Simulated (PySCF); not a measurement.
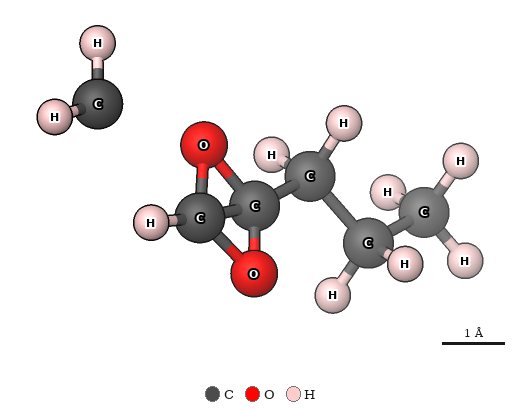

**Figure 1.** The structure as given in the input (ball-and-stick view, seen at a tilt). Sticks are drawn by distance; a stretched bond gets none, so the picture shows separate pieces. Bond lengths as drawn: C–C 1.34 to 1.53 Å, C–H 1.07 to 1.14 Å and C–O 1.20 to 1.37 Å.

## Run report: C6H10O2, excited-state calculation

C6H10O2 (vinyl butyrate), computed with TDDFT WP04/def2-SVPD, vertical, gas phase, core orbitals frozen in the response (PySCF 2.14.0).

The run did not end well. The geometry comes from this level: GFN2-xTB, altered.

The input:
```
{"job": {"kind": "uv", "xc": "WP04", "basis": "def2-SVPD", "nstates": 3, "ntriplets": 2, "tda": false, "scf": {"diis": false, "max_cycle": 54}}, "charge": 0, "multiplicity": 1}
C      3.978175     0.574227    -0.263477
C      1.841029    -0.918477     0.145115
O      1.643195     0.359497    -0.132524
C      0.588610    -0.455220     0.090879
O      0.688740    -1.622674     0.350682
C     -0.699084     0.318017    -0.036242
C     -1.920508    -0.563490     0.205423
C     -3.213835     0.229208     0.074842
H      4.961232     0.147575    -0.203761
H      3.896328     1.621524    -0.494137
H      2.939673    -1.228982     0.175272
H     -0.669194     1.143816     0.678731
H     -0.731408     0.759846    -1.035143
H     -1.913475    -1.385460    -0.512110
H     -1.851409    -1.001491     1.202354
H     -3.302968     0.656138    -0.921881
H     -3.240728     1.040777     0.798943
H     -4.071705    -0.414867     0.249679
```

The first line tells a small driver script what to run in PySCF; the rest is the geometry in Å.

Run on 1 CPU thread, shared host.

Launch command:
```bash
OMP_NUM_THREADS=1 python <driver script> task.json out
```

What the program printed:
```
final grid: 143384 points
cycle   1  E = -392.0631547040  dE =  2.714e+00  |g| = 1.627e+00  |ddm| = 8.783e+00
cycle   2  E = -376.9017400461  dE =  1.516e+01  |g| = 5.408e+00  |ddm| = 4.526e+01
cycle   3  E = -184.5207138297  dE =  1.924e+02  |g| = 1.771e+01  |ddm| = 1.965e+02
cycle   4  E = -241.5600122464  dE = -5.704e+01  |g| = 1.631e+01  |ddm| = 3.785e+02
cycle   5  E = -123.4260593428  dE =  1.181e+02  |g| = 1.653e+01  |ddm| = 4.483e+02
cycle   6  E = -191.2181284546  dE = -6.779e+01  |g| = 1.735e+01  |ddm| = 4.167e+02
cycle   7  E = -153.3166535415  dE =  3.790e+01  |g| = 1.715e+01  |ddm| = 3.890e+02
cycle   8  E = -107.5169729733  dE =  4.580e+01  |g| = 1.784e+01  |ddm| = 6.060e+02
cycle   9  E = -33.2863774130  dE =  7.423e+01  |g| = 1.882e+01  |ddm| = 7.569e+02
cycle  10  E = -84.3945969489  dE = -5.111e+01  |g| = 1.724e+01  |ddm| = 6.382e+02
cycle  11  E = 38.0071780527  dE =  1.224e+02  |g| = 2.094e+01  |ddm| = 9.229e+02
cycle  12  E = -96.0414041728  dE = -1.340e+02  |g| = 1.826e+01  |ddm| = 9.039e+02
cycle  13  E = 34.4196244625  dE =  1.305e+02  |g| = 2.103e+01  |ddm| = 6.448e+02
cycle  14  E = -96.2509480577  dE = -1.307e+02  |g| = 1.822e+01  |ddm| = 6.479e+02
cycle  15  E = 34.1147143907  dE =  1.304e+02  |g| = 2.106e+01  |ddm| = 6.288e+02
cycle  16  E = -96.2552925802  dE = -1.304e+02  |g| = 1.823e+01  |ddm| = 6.291e+02
cycle  17  E = 34.0882958198  dE =  1.303e+02  |g| = 2.106e+01  |ddm| = 6.277e+02
cycle  18  E = -96.2555611771  dE = -1.303e+02  |g| = 1.823e+01  |ddm| = 6.277e+02
cycle  19  E = 34.0860006401  dE =  1.303e+02  |g| = 2.106e+01  |ddm| = 6.276e+02
cycle  20  E = -96.2555834578  dE = -1.303e+02  |g| = 1.823e+01  |ddm| = 6.276e+02
cycle  21  E = 34.0858011245  dE =  1.303e+02  |g| = 2.106e+01  |ddm| = 6.276e+02
cycle  22  E = -96.2555853856  dE = -1.303e+02  |g| = 1.823e+01  |ddm| = 6.276e+02
cycle  23  E = 34.0857837794  dE =  1.303e+02  |g| = 2.106e+01  |ddm| = 6.276e+02
cycle  24  E = -96.2555855532  dE = -1.303e+02  |g| = 1.823e+01  |ddm| = 6.276e+02
cycle  25  E = 34.0857822715  dE =  1.303e+02  |g| = 2.106e+01  |ddm| = 6.276e+02
cycle  26  E = -96.2555855677  dE = -1.303e+02  |g| = 1.823e+01  |ddm| = 6.276e+02
cycle  27  E = 34.0857821404  dE =  1.303e+02  |g| = 2.106e+01  |ddm| = 6.276e+02
cycle  28  E = -96.2555855690  dE = -1.303e+02  |g| = 1.823e+01  |ddm| = 6.276e+02
cycle  29  E = 34.0857821290  dE =  1.303e+02  |g| = 2.106e+01  |ddm| = 6.276e+02
cycle  30  E = -96.2555855691  dE = -1.303e+02  |g| = 1.823e+01  |ddm| = 6.276e+02
cycle  31  E = 34.0857821280  dE =  1.303e+02  |g| = 2.106e+01  |ddm| = 6.276e+02
cycle  32  E = -96.2555855691  dE = -1.303e+02  |g| = 1.823e+01  |ddm| = 6.276e+02
cycle  33  E = 34.0857821279  dE =  1.303e+02  |g| = 2.106e+01  |ddm| = 6.276e+02
cycle  34  E = -96.2555855691  dE = -1.303e+02  |g| = 1.823e+01  |ddm| = 6.276e+02
cycle  35  E = 34.0857821279  dE =  1.303e+02  |g| = 2.106e+01  |ddm| = 6.276e+02
cycle  36  E = -96.2555855691  dE = -1.303e+02  |g| = 1.823e+01  |ddm| = 6.276e+02
cycle  37  E = 34.0857821279  dE =  1.303e+02  |g| = 2.106e+01  |ddm| = 6.276e+02
cycle  38  E = -96.2555855691  dE = -1.303e+02  |g| = 1.823e+01  |ddm| = 6.276e+02
cycle  39  E = 34.0857821279  dE =  1.303e+02  |g| = 2.106e+01  |ddm| = 6.276e+02
cycle  40  E = -96.2555855691  dE = -1.303e+02  |g| = 1.823e+01  |ddm| = 6.276e+02
cycle  41  E = 34.0857821279  dE =  1.303e+02  |g| = 2.106e+01  |ddm| = 6.276e+02
cycle  42  E = -96.2555855691  dE = -1.303e+02  |g| = 1.823e+01  |ddm| = 6.276e+02
cycle  43  E = 34.0857821279  dE =  1.303e+02  |g| = 2.106e+01  |ddm| = 6.276e+02
cycle  44  E = -96.2555855691  dE = -1.303e+02  |g| = 1.823e+01  |ddm| = 6.276e+02
cycle  45  E = 34.0857821279  dE =  1.303e+02  |g| = 2.106e+01  |ddm| = 6.276e+02
cycle  46  E = -96.2555855691  dE = -1.303e+02  |g| = 1.823e+01  |ddm| = 6.276e+02
cycle  47  E = 34.0857821279  dE =  1.303e+02  |g| = 2.106e+01  |ddm| = 6.276e+02
cycle  48  E = -96.2555855691  dE = -1.303e+02  |g| = 1.823e+01  |ddm| = 6.276e+02
cycle  49  E = 34.0857821279  dE =  1.303e+02  |g| = 2.106e+01  |ddm| = 6.276e+02
cycle  50  E = -96.2555855691  dE = -1.303e+02  |g| = 1.823e+01  |ddm| = 6.276e+02
cycle  51  E = 34.0857821279  dE =  1.303e+02  |g| = 2.106e+01  |ddm| = 6.276e+02
cycle  52  E = -96.2555855691  dE = -1.303e+02  |g| = 1.823e+01  |ddm| = 6.276e+02
cycle  53  E = 34.0857821279  dE =  1.303e+02  |g| = 2.106e+01  |ddm| = 6.276e+02
cycle  54  E = -96.2555855691  dE = -1.303e+02  |g| = 1.823e+01  |ddm| = 6.276e+02
SCF not converged, last energy = -96.2555855691
```

What the run reported:

```json
{"quantity": "outcome", "value": "not converged"}
{"quantity": "total energy", "value": "−96.255586 hartree"}
{"quantity": "HOMO", "value": "−159.78 eV"}
{"quantity": "LUMO", "value": "−156.37 eV"}
{"quantity": "dipole moment", "value": "358.87 D"}
{"quantity": "wall time", "value": "96 s"}
{"quantity": "peak memory", "value": "0.84 GiB"}
```

What went wrong:

Some settings of this run were drawn to be unusual or wrong. The run did not converge. At least one of its steps failed, so the values that rest on that step are not results.

Hardware used: one thread of Arm Neoverse V2. The machine was shared with other jobs.
